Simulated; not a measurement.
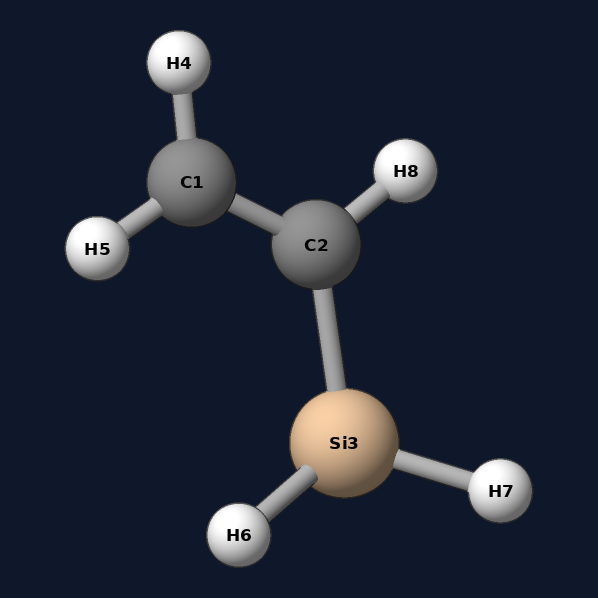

The questions are on Mulliken charges. Charge 0, doublet. The computed structure is the end point of a PBE-D4/def2-SVP optimisation. No frequency run is at hand to confirm it as a minimum. Properties computed with UKS PBE-D4/def2-SVP.

### Which atom carries the highest charge (most positive or least negative)?

Si3 (0.20 e).

### And the lowest?

C2 (−0.21 e).

List the Mulliken charges.

| atom | value (e) |
| --- | --- |
| C1 | −0.04 |
| C2 | −0.21 |
| Si3 | 0.20 |
| H4 | 0.05 |
| H5 | 0.04 |
| H6 | −0.05 |
| H7 | −0.05 |
| H8 | 0.05 |

Mulliken values depend strongly on the basis set and can even reverse the polarity of a bond.

Cost: the run behind this (8 atoms in its input) took 17 s on 2 threads of Arm Neoverse V2. The host was shared with other jobs. The program was a development build.
